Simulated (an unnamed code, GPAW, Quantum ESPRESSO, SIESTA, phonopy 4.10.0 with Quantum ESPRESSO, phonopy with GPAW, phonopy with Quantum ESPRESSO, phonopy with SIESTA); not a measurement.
## CdAgCl3 (Pm-3m): modes at Γ in several programs

Wanted: relaxed cell and Γ modes of CdAgCl3 (Pm-3m), from more than one program.

Calculated with Quantum ESPRESSO 7.5; DFT PBE, plane waves, GBRV ultrasoft pseudopotentials (first level).

The structure was built from a prototype and need not be the compound's stable phase.

## 1. The starting structure

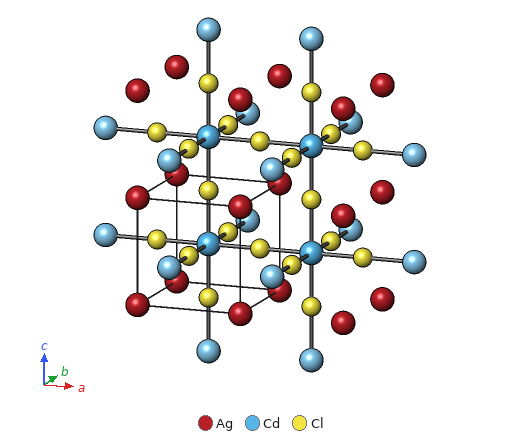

The cell as given, slightly off an axis (silver red, cadmium blue, chlorine yellow). 2×1×2 cells are drawn. Some periodic images of atoms are drawn too.

## 2. A probe with smearing

A cheap run with smearing and empty bands tells whether the crystal has a gap, which sets the smearing width and the k meshes later on.

This step: DFT PBE, scalar-relativistic, plane waves, PAW; PAW set soft_1 (unnamed code).

File input.yaml:

```yaml
crystal:
  lattice:
    - [5.3544, 0.0, 0.0]
    - [0.0, 5.3544, 0.0]
    - [0.0, 0.0, 5.3544]
  atoms:
    - { symbol: Ag, position: [0.0, 0.0, 0.0] }
    - { symbol: Cd, position: [0.5, 0.5, 0.5] }
    - { symbol: Cl, position: [0.5, 0.5, 0.0] }
    - { symbol: Cl, position: [0.5, 0.0, 0.5] }
    - { symbol: Cl, position: [0.0, 0.5, 0.5] }
kpoints:
  mp_grid: { grid: [4, 4, 4] }
hamiltonian:
  xc: pbe
  pseudopotentials: { kind: paw, paw: { folder: soft_1 } }
scf:
  occupations: { method: gaussian, width: 0.1 }
output:
  forces: true
  stress: true
  eigenvalues: true
```

Started as:

```console
> dft run input.yaml --threads 4 --pin off --max-ram 9216MiB --backend cpu --events-out ev --progress --plain --runs-dir out
```

Numbers of over 12 decimals in the logs are rounded to 6 here.

What it wrote:

```text
Engine: dft, aarch64-unknown-linux-gnu
Pseudopotentials: kind: paw
Pseudopotential: Ag, paw, valence charge 19, recommended cutoff 420 eV (normal), soft_1/Ag.paw
Pseudopotential: Cd, paw, valence charge 20, recommended cutoff 420 eV (normal), soft_1/Cd.paw
Pseudopotential: Cl, paw, valence charge 7, recommended cutoff 420 eV (normal), soft_1/Cl.paw
Functional definition: PBE
  parameter kappa = 0.804
  parameter beta = 0.066725
  exchange = pbe_x(kappa = kappa, mu = beta*pi^2/3)
  correlation = pbe_c(beta = beta)
Crystal: 5 atoms, lattice volume = 153.509 Å³
Basis set: ecut = 420 eV, 2969 PW (Γ), exchange–correlation on 72×72×72 points (8 copies of the dense FFT grid, shifted against one another)
Bands: 36, of which v1, the nominal top of the filled ones, is band 30 counted from 1 (29 counted from 0)
Symmetry: 48 space group operations
Space group: Pm-3m (ITA 221), of the structure as read, at distance tolerance 5.4e-5 Å
[...]
--- Forces (eV/Å), atoms counted from 1 ---
  atom   1  Ag    -0.00000000     0.00000000     0.00000000
  atom   2  Cd     0.00000000     0.00000000     0.00000000
  atom   3  Cl    -0.00000000    -0.00000000    -0.00000000
  atom   4  Cl     0.00000000    -0.00000000     0.00000000
  atom   5  Cl     0.00000000    -0.00000000    -0.00000000
  max |Σ_I F_I| component: 1.29e-28 eV/Å
--- Stress (GPa, compression-positive) ---
       -2.666946       0.000000      -0.000000
       -0.000000      -2.666946       0.000000
        0.000000      -0.000000      -2.666946
  P = ⅓ Tr σ = -2.6669 GPa (-26.669 kbar)
--- Band table (eV; the first three rows and the last of 10) ---
  k-point 0: bands = [... 26 lower, 1.8288, 1.8878, 1.8878, 1.8878, 3.8201, 4.2923, 10.5968, 10.5968, ... 1 higher]
  k-point 1: bands = [... 26 lower, 1.7668, 1.8294, 1.9131, 1.9131, 4.4904, 5.1930, 9.0131, 10.1046, ... 1 higher]
  k-point 2: bands = [... 26 lower, 1.6640, 1.8299, 1.9635, 1.9635, 5.0790, 6.5025, 8.0286, 9.7882, ... 1 higher]
  k-point 9: bands = [... 26 lower, 2.3367, 2.3367, 2.3801, 2.3801, 4.4032, 8.9225, 8.9225, 8.9225, ... 1 higher]
[key lines of the parts left out:]
SCF converged after 9 iterations
Free energy (F): -19086.188268 eV
Fermi energy:    3.106884 eV
```

Elapsed: 1.2 s, on 4 threads of Arm Neoverse V1, shared host; peak memory 0.44 GiB.

Worked out from the results:

```
pressure          : -2.667 GPa
gap on the k-mesh : 1.440 eV
volume per atom   : 30.70 Å³
```

A gap of 1.4 eV opens on this mesh, so the crystal is taken as an insulator; the start stands at -2.7 GPa.

## 3. The level's own cell, Quantum ESPRESSO PBE

A level has its own equilibrium cell, which is sought here; levels that aren't relaxed below take the first one's cell. Plane waves with GBRV ultrasoft potentials: the basis doesn't move with the atoms and converges with the cutoff.

This step: DFT PBE, plane waves, GBRV ultrasoft pseudopotentials (Quantum ESPRESSO 7.5).

File relax.py:

```python
import os
import numpy as np
from ase.io import read, write
from ase.calculators.espresso import Espresso, EspressoProfile
from ase.constraints import FixSymmetry
from ase.optimize import BFGS
from ase.filters import FrechetCellFilter

def calculator(label):
    return Espresso(profile=EspressoProfile(command='mpirun -n 4 pw.x -nk 4', pseudo_dir=os.path.abspath('pseudo')), directory=label,
                    pseudopotentials={'Ag': 'Ag.upf', 'Cd': 'Cd.upf', 'Cl': 'Cl.upf'}, kpts=(4, 4, 4),
                    input_data=dict(ecutwfc=54.0, ecutrho=324.0, occupations='smearing', smearing='gaussian', degauss=0.002, conv_thr=1e-10,
                                    mixing_beta=0.7, electron_maxstep=200, tprnfor=True, tstress=True, disk_io='none'))

atoms = read('POSCAR')
atoms.set_constraint(FixSymmetry(atoms, symprec=1e-3))
atoms.calc = calculator('relax')
opt = BFGS(FrechetCellFilter(atoms), trajectory='relax.traj')
if not opt.run(fmax=0.002, steps=80):
    raise RuntimeError('relaxation not converged')
print('cell', atoms.cell.cellpar().round(4), 'volume per atom', round(atoms.get_volume() / len(atoms), 4))
```

File POSCAR:

```
Ag Cd Cl
 1.0000000000000000
     5.3544000000000000    0.0000000000000000    0.0000000000000000
     0.0000000000000000    5.3544000000000000    0.0000000000000000
     0.0000000000000000    0.0000000000000000    5.3544000000000000
 Ag  Cd  Cl 
   1   1   3
Direct
  0.0000000000000000  0.0000000000000000  0.0000000000000000
  0.5000000000000000  0.5000000000000000  0.5000000000000000
  0.5000000000000000  0.5000000000000000  0.0000000000000000
  0.5000000000000000  0.0000000000000000  0.5000000000000000
  0.0000000000000000  0.5000000000000000  0.5000000000000000
```

Started as:

```console
> python relax.py
```

What it wrote:

```text
[clock times left out]
Step          Energy          fmax
BFGS:    0    -6944.482918        0.543484
BFGS:    1    -6944.494578        0.523618
BFGS:    2    -6944.601172        0.108873
BFGS:    3    -6944.610844        0.016411
BFGS:    4    -6944.610189        0.000380
cell [ 5.1673  5.1673  5.1673 90.     90.     90.    ] volume per atom 27.5943
```

Step by step:

```csv
step,energy less that of the first step (eV),volume (Å³)
1,0.0000,153.51
2,-0.0117,152.80
3,-0.1183,135.52
4,-0.1279,138.35
5,-0.1273,137.97
```

```csv
"conventional cell, symmetrised",before,after,change
a (Å),5.354,5.167,-3.5 %
b (Å),5.354,5.167,-3.5 %
c (Å),5.354,5.167,-3.5 %
volume (Å³/atom),30.70,27.59,-10.1 %
```

Final coordinates:

```
Ag Cd Cl
1.0
     5.16729    0.00000    0.00000
     0.00000    5.16729    0.00000
     0.00000    0.00000    5.16729
Ag Cd Cl
1 1 3
Cartesian
  0.0000 0.0000 0.0000
  2.5836 2.5836 2.5836
  2.5836 2.5836 0.0000
  2.5836 0.0000 2.5836
  0.0000 2.5836 2.5836
```

Worked out from the results:

* volume per atom: 27.59 Å³

The cutoff is raised for this step, since the stress converges more slowly than the forces and a low one would shrink the cell.

## 4. Forces on displaced atoms, Quantum ESPRESSO PBE (own cell)

At the zone centre all cells move alike, so single atoms of the unit cell are moved, by 0.02 Å along the few directions that symmetry leaves unlike.

File forces.py:

```python
import os
import numpy as np
from ase.io import read, write
from ase.calculators.espresso import Espresso, EspressoProfile
from glob import glob

def calculator(label):
    return Espresso(profile=EspressoProfile(command='mpirun -n 4 pw.x -nk 4', pseudo_dir=os.path.abspath('pseudo')), directory=label,
                    pseudopotentials={'Ag': 'Ag.upf', 'Cd': 'Cd.upf', 'Cl': 'Cl.upf'}, kpts=(4, 4, 4),
                    input_data=dict(ecutwfc=40.0, ecutrho=240.0, occupations='smearing', smearing='gaussian', degauss=0.002, conv_thr=1e-10,
                                    mixing_beta=0.7, electron_maxstep=200, tprnfor=True, tstress=False, disk_io='none'))

forces = []
for name in sorted(glob('POSCAR-*')):
    atoms = read(name, format='vasp')
    atoms.calc = calculator(name.replace('POSCAR', 'disp'))
    forces.append(atoms.get_forces())
    print(name, 'energy', round(atoms.get_potential_energy(), 6), 'eV  largest force', round(float(abs(forces[-1]).max()), 5), 'eV/A', flush=True)
np.save('forces.npy', np.array(forces))
```

File POSCAR:

```
Ag Cd Cl
 1.0000000000000000
     5.1672944999999988    0.0000000000000000    0.0000000000000000
     0.0000000000000000    5.1672944999999988    0.0000000000000000
     0.0000000000000000    0.0000000000000000    5.1672944999999988
 Ag  Cd  Cl 
   1   1   3
Direct
  0.0000000000000000  0.0000000000000000  0.0000000000000000
  0.5000000000000000  0.5000000000000000  0.5000000000000000
  0.5000000000000000  0.5000000000000000  0.0000000000000000
  0.5000000000000000  0.0000000000000000  0.5000000000000000
  0.0000000000000000  0.5000000000000000  0.5000000000000000
```

File displace.py:

```python
import phonopy
from phonopy.interface.calculator import read_crystal_structure, write_supercells_with_displacements

cell, info = read_crystal_structure('POSCAR', interface_mode='vasp')
ph = phonopy.Phonopy(cell, supercell_matrix=[1, 1, 1], primitive_matrix='P')
ph.generate_displacements(distance=0.02)
write_supercells_with_displacements('vasp', ph.supercell, ph.supercells_with_displacements)
ph.save('phonopy_disp.yaml')
print(len(ph.supercells_with_displacements), 'displaced supercells of', len(ph.supercell), 'atoms')
```

Started as:

```console
> python displace.py
> python forces.py
```

What it wrote:

```text
POSCAR-001 energy -6944.534537 eV  largest force 0.02282 eV/A
POSCAR-002 energy -6944.533452 eV  largest force 0.10536 eV/A
POSCAR-003 energy -6944.533578 eV  largest force 0.10968 eV/A
```

The largest force components lie between 0.023 and 0.11 eV/Å. The forces are taken at 40 Ry, well under the cutoff of the relaxation, so they carry a larger basis error.

## 5. Force constants by phonopy, Quantum ESPRESSO PBE (own cell)

Forces over shifts give the constants, symmetry fills in the rest, and the drift of the forces is removed so that the acoustic modes vanish at Γ.

File phonons.py:

```python
import numpy as np
import phonopy

ph = phonopy.load('phonopy_disp.yaml', produce_fc=False, is_nac=False)
f = np.load('forces.npy')
ph.forces = f - f.mean(axis=1, keepdims=True)
ph.produce_force_constants()
ph.symmetrize_force_constants()
ph.run_qpoints([[0, 0, 0]])
print('THz', np.round(ph.qpoints.frequencies[0], 3))
ph.set_irreps([0, 0, 0], degeneracy_tolerance=0.05)
ph.show_irreps()
```

Started as:

```console
> python phonons.py
```

What it wrote:

```text
THz [-2.549 -2.549 -2.549 -2.28  -2.28  -2.28  -0.    -0.     0.     1.604
  1.604  1.604  7.983  7.983  7.983]

-------------------------------
  Irreducible representations
-------------------------------
q-point: [0. 0. 0.]
Point group: m-3m
Point group at q-point: m-3m

Original rotation matrices:

     1         2         3         4         5         6
 --------  --------  --------  --------  --------  --------
  1  0  0  -1  0  0   0 -1  0   0  1  0  -1  0  0   1  0  0
  0  1  0   0 -1  0   1  0  0  -1  0  0   0 -1  0   0  1  0
  0  0  1   0  0 -1   0  0  1   0  0 -1   0  0  1   0  0 -1

     7         8         9        10        11        12
 --------  --------  --------  --------  --------  --------
  0  1  0   0 -1  0   1  0  0  -1  0  0   0 -1  0   0  1  0
 -1  0  0   1  0  0   0 -1  0   0  1  0  -1  0  0   1  0  0
  0  0  1   0  0 -1   0  0 -1   0  0  1   0  0 -1   0  0  1

    13        14        15        16        17        18
 --------  --------  --------  --------  --------  --------
 -1  0  0   1  0  0   0  1  0   0 -1  0   0  0  1   0  0 -1
  0  1  0   0 -1  0   1  0  0  -1  0  0   1  0  0  -1  0  0
  0  0 -1   0  0  1   0  0 -1   0  0  1   0  1  0   0 -1  0

    19        20        21        22        23        24
 --------  --------  --------  --------  --------  --------
  0  0  1   0  0 -1   0  0  1   0  0 -1   0  0  1   0  0 -1
  0 -1  0   0  1  0  -1  0  0   1  0  0   0  1  0   0 -1  0
  1  0  0  -1  0  0   0 -1  0   0  1  0  -1  0  0   1  0  0

    25        26        27        28        29        30
 --------  --------  --------  --------  --------  --------
  0  0 -1   0  0  1   0  0 -1   0  0  1   0  0 -1   0  0  1
  1  0  0  -1  0  0   0 -1  0   0  1  0  -1  0  0   1  0  0
  0 -1  0   0  1  0  -1  0  0   1  0  0   0  1  0   0 -1  0

    31        32        33        34        35        36
 --------  --------  --------  --------  --------  --------
  0  0 -1   0  0  1   0  1  0   0 -1  0   1  0  0  -1  0  0
[...]
37        38        39        40        41        42
 --------  --------  --------  --------  --------  --------
[...]
43        44        45        46        47        48
 --------  --------  --------  --------  --------  --------
[...]
Transformation matrix:

 1.000  0.000  0.000
 0.000  1.000  0.000
 0.000  0.000  1.000

Rotation matrices after transformation matrix:

     E         i        C4        S4       C4^2       sgh
 --------  --------  --------  --------  --------  --------
[...]
C4        S4       C4^2       sgh       C2        sgd
 --------  --------  --------  --------  --------  --------
[...]
C4^2       sgh       C2        sgd       C3        S6
 --------  --------  --------  --------  --------  --------
[...]
C2        sgd       C3        S6        C4        S4
 --------  --------  --------  --------  --------  --------
[...]
C3        S6        C2        sgd       C3        S6
 --------  --------  --------  --------  --------  --------
[...]
C4        S4        C3        S6        C4        S4
 --------  --------  --------  --------  --------  --------
[...]
0  1  0   0 -1  0   0  0  1   0  0 -1   0  0  1   0  0 -1
  1  0  0  -1  0  0   1  0  0  -1  0  0   0 -1  0   0  1  0

    C3        S6        C2        sgd       C3        S6
 --------  --------  --------  --------  --------  --------
  0 -1  0   0  1  0  -1  0  0   1  0  0   0 -1  0   0  1  0
  0  0  1   0  0 -1   0  0  1   0  0 -1   0  0 -1   0  0  1
 -1  0  0   1  0  0   0  1  0   0 -1  0   1  0  0  -1  0  0

    C2        sgd       C3        S6        C4        S4
 --------  --------  --------  --------  --------  --------
 -1  0  0   1  0  0   0  1  0   0 -1  0   1  0  0  -1  0  0
  0  0 -1   0  0  1   0  0 -1   0  0  1   0  0 -1   0  0  1
  0 -1  0   0  1  0  -1  0  0   1  0  0   0  1  0   0 -1  0

Character table:

  1 (  -2.549): T1u
    ( 3,   0.0) ( 3, 180.0) ( 1,   0.0) ( 1, 180.0) ( 1, 180.0) ( 1,   0.0)
    ( 1,   0.0) ( 1, 180.0) ( 1, 180.0) ( 1,   0.0) ( 1, 180.0) ( 1,   0.0)
    ( 1, 180.0) ( 1,   0.0) ( 1, 180.0) ( 1,   0.0) ( 0,   0.0) ( 0,   0.0)
    ( 1, 180.0) ( 1,   0.0) ( 0,   0.0) ( 0,   0.0) ( 1,   0.0) ( 1, 180.0)
    ( 0,   0.0) ( 0,   0.0) ( 1, 180.0) ( 1,   0.0) ( 0,   0.0) ( 0,   0.0)
    ( 1,   0.0) ( 1, 180.0) ( 0,   0.0) ( 0,   0.0) ( 1,   0.0) ( 1, 180.0)
    ( 0,   0.0) ( 0,   0.0) ( 1, 180.0) ( 1,   0.0) ( 0,   0.0) ( 0,   0.0)
    ( 1, 180.0) ( 1,   0.0) ( 0,   0.0) ( 0,   0.0) ( 1,   0.0) ( 1, 180.0)

  4 (  -2.280): T2u
    ( 3,   0.0) ( 3, 180.0) ( 1, 180.0) ( 1,   0.0) ( 1, 180.0) ( 1,   0.0)
    ( 1, 180.0) ( 1,   0.0) ( 1, 180.0) ( 1,   0.0) ( 1,   0.0) ( 1, 180.0)
    ( 1, 180.0) ( 1,   0.0) ( 1,   0.0) ( 1, 180.0) ( 0,   0.0) ( 0,   0.0)
    ( 1,   0.0) ( 1, 180.0) ( 0,   0.0) ( 0,   0.0) ( 1, 180.0) ( 1,   0.0)
    ( 0,   0.0) ( 0,   0.0) ( 1,   0.0) ( 1, 180.0) ( 0,   0.0) ( 0,   0.0)
    ( 1, 180.0) ( 1,   0.0) ( 0,   0.0) ( 0,   0.0) ( 1, 180.0) ( 1,   0.0)
    ( 0,   0.0) ( 0,   0.0) ( 1,   0.0) ( 1, 180.0) ( 0,   0.0) ( 0,   0.0)
    ( 1,   0.0) ( 1, 180.0) ( 0,   0.0) ( 0,   0.0) ( 1, 180.0) ( 1,   0.0)

  7 (  -0.000): T1u
[...]
10 (   1.604): T1u
[...]
13 (   7.983): T1u
    ( 3,   0.0) ( 3, 180.0) ( 1,   0.0) ( 1, 180.0) ( 1, 180.0) ( 1,   0.0)
    ( 1,   0.0) ( 1, 180.0) ( 1, 180.0) ( 1,   0.0) ( 1, 180.0) ( 1,   0.0)
    ( 1, 180.0) ( 1,   0.0) ( 1, 180.0) ( 1,   0.0) ( 0,   0.0) ( 0,   0.0)
    ( 1, 180.0) ( 1,   0.0) ( 0,   0.0) ( 0,   0.0) ( 1,   0.0) ( 1, 180.0)
    ( 0,   0.0) ( 0,   0.0) ( 1, 180.0) ( 1,   0.0) ( 0,   0.0) ( 0,   0.0)
    ( 1,   0.0) ( 1, 180.0) ( 0,   0.0) ( 0,   0.0) ( 1,   0.0) ( 1, 180.0)
    ( 0,   0.0) ( 0,   0.0) ( 1, 180.0) ( 1,   0.0) ( 0,   0.0) ( 0,   0.0)
    ( 1, 180.0) ( 1,   0.0) ( 0,   0.0) ( 0,   0.0) ( 1,   0.0) ( 1, 180.0)
```

Worked out from the results:

```
highest optical zone-centre mode (no LO-TO term) : 266.3 cm⁻¹
lowest optical zone-centre mode                  : -85.04 cm⁻¹
```

No LO-TO term; unit eigenvectors of the mass-weighted matrix. The modes at Γ (shares of kinetic energy by element, %) (negative means imaginary):

```csv
mode,frequency (cm⁻¹),symmetry,Ag %,Cd %,Cl %
1,-85.0,T1u,48,0,52
2,-85.0,T1u,48,0,52
3,-85.0,T1u,48,0,52
4,-76.0,T2u,0,0,100
5,-76.0,T2u,0,0,100
6,-76.0,T2u,0,0,100
7,0.0,T1u,33,34,33
8,0.0,T1u,33,34,33
9,0.0,T1u,33,34,33
10,53.5,T1u,19,53,28
11,53.5,T1u,19,53,28
12,53.5,T1u,19,53,28
13,266.3,T1u,0,13,87
14,266.3,T1u,0,13,87
15,266.3,T1u,0,13,87
```

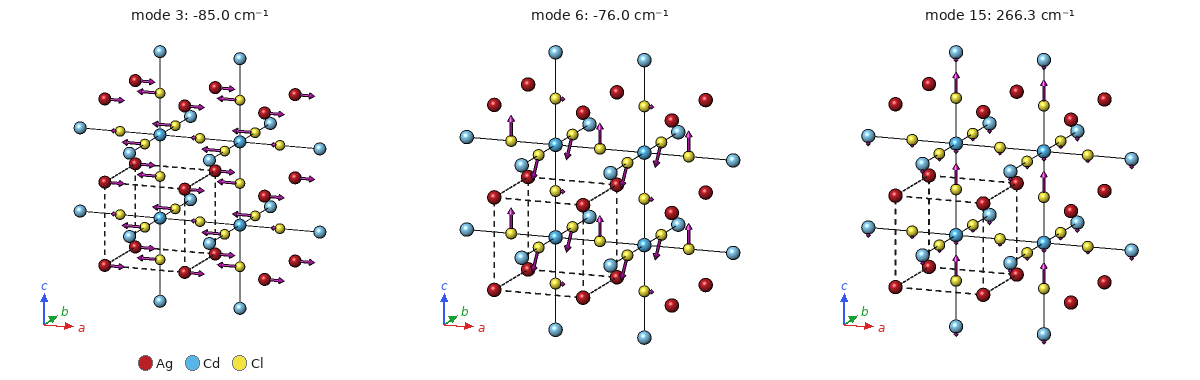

Displacement patterns of modes 3, 6 and 15 at Γ; arrows are exaggerated. 2×1×2 cells are drawn. Some periodic images of atoms are drawn too.

The lowest optical mode at Γ is imaginary, 85i cm⁻¹.

## 6. The level's own cell, GPAW PBE

A level has its own equilibrium cell, which is sought here; levels that aren't relaxed below take the first one's cell. Plane waves don't move with the atoms and converge with the cutoff; the PAW setups add fixed atomic parts.

This step: DFT PBE, scalar-relativistic, plane waves, GPAW PAW setups (GPAW 26.7.0).

File relax.py:

```python
import os
import numpy as np
from ase.io import read, write
from gpaw import GPAW, PW, FermiDirac
from ase.constraints import FixSymmetry
from ase.optimize import BFGS
from ase.filters import FrechetCellFilter

def calculator(label):
    return GPAW(mode=PW(650), xc='PBE', kpts={'size': (6, 6, 6), 'gamma': True}, occupations=FermiDirac(0.01),
                convergence={'forces': 1e-4, 'density': 1e-7}, maxiter=200, txt=label + '.txt')

atoms = read('POSCAR')
atoms.set_constraint(FixSymmetry(atoms, symprec=1e-3))
atoms.calc = calculator('relax')
opt = BFGS(FrechetCellFilter(atoms), trajectory='relax.traj')
if not opt.run(fmax=0.002, steps=80):
    raise RuntimeError('relaxation not converged')
print('cell', atoms.cell.cellpar().round(4), 'volume per atom', round(atoms.get_volume() / len(atoms), 4))
```

POSCAR is that of step 4.

Started as:

```console
> mpirun -n 4 gpaw python relax.py
```

What it wrote:

```text
[clock times left out]
Step          Energy          fmax
BFGS:    0      -11.904893        0.002036
BFGS:    1      -11.904893        0.001932
cell [ 5.1673  5.1673  5.1673 90.     90.     90.    ] volume per atom 27.5948
cell [ 5.1673  5.1673  5.1673 90.     90.     90.    ] volume per atom 27.5948
cell [ 5.1673  5.1673  5.1673 90.     90.     90.    ] volume per atom 27.5948
cell [ 5.1673  5.1673  5.1673 90.     90.     90.    ] volume per atom 27.5948
```

Little changed from the start: no atom moved by 0.005 Å and no cell edge by 0.1 %.

Its volume is that of the first level within 0.05 %. The cutoff is raised for this step, since the stress converges more slowly than the forces and a low one would shrink the cell.

## 7. Forces on displaced atoms, GPAW PBE (own cell)

File forces.py:

```python
import os
import numpy as np
from ase.io import read, write
from gpaw import GPAW, PW, FermiDirac
from glob import glob
from ase.parallel import parprint, world

def calculator(label):
    return GPAW(mode=PW(600), xc='PBE', kpts={'size': (6, 6, 6), 'gamma': True}, occupations=FermiDirac(0.01),
                convergence={'forces': 1e-4, 'density': 1e-7}, maxiter=200, txt=label + '.txt')

forces = []
for name in sorted(glob('POSCAR-*')):
    atoms = read(name, format='vasp')
    atoms.calc = calculator(name.replace('POSCAR', 'disp'))
    forces.append(atoms.get_forces())
    parprint(name, 'energy', round(atoms.get_potential_energy(), 6), 'eV  largest force', round(float(abs(forces[-1]).max()), 5), 'eV/A', flush=True)
if world.rank == 0:
    np.save('forces.npy', np.array(forces))
```

File POSCAR:

```
Ag Cd Cl
 1.0000000000000000
     5.1673246000000006    0.0000000000000000    0.0000000000000000
     0.0000000000000000    5.1673246000000006    0.0000000000000000
     0.0000000000000000    0.0000000000000000    5.1673246000000006
 Ag  Cd  Cl 
   1   1   3
Direct
  0.0000000000000000  0.0000000000000000  0.0000000000000000
  0.5000000000000000  0.5000000000000000  0.5000000000000000
  0.5000000000000000  0.5000000000000000  0.0000000000000000
  0.5000000000000000  0.0000000000000000  0.5000000000000000
  0.0000000000000000  0.5000000000000000  0.5000000000000000
```

displace.py is that of step 4.

Started as:

```console
> python displace.py
> mpirun -n 4 gpaw python forces.py
```

What it wrote:

```text
POSCAR-001 energy -11.898759 eV  largest force 0.02319 eV/A
POSCAR-002 energy -11.897717 eV  largest force 0.09979 eV/A
POSCAR-003 energy -11.897817 eV  largest force 0.10581 eV/A
```

Worked out from the results:

```
net force left over, by displaced cell : 6.00e-5, 5.00e-5, 1.00e-5 eV/Å
```

The largest force components lie between 0.023 and 0.11 eV/Å.

[end of part 1 of 3]

[Host names and launcher messages were left out of these logs when they were recorded.]

[Logs are printed without paths, hosts, clocks, repeated set-up lines and the standing remarks that a program may print on its own settings, such as how far it seeks lower states.]

[Hosts, paths, dates, database ids (printed as entryN), source tags and the programs' standing remarks are cut or masked in the printed files.]
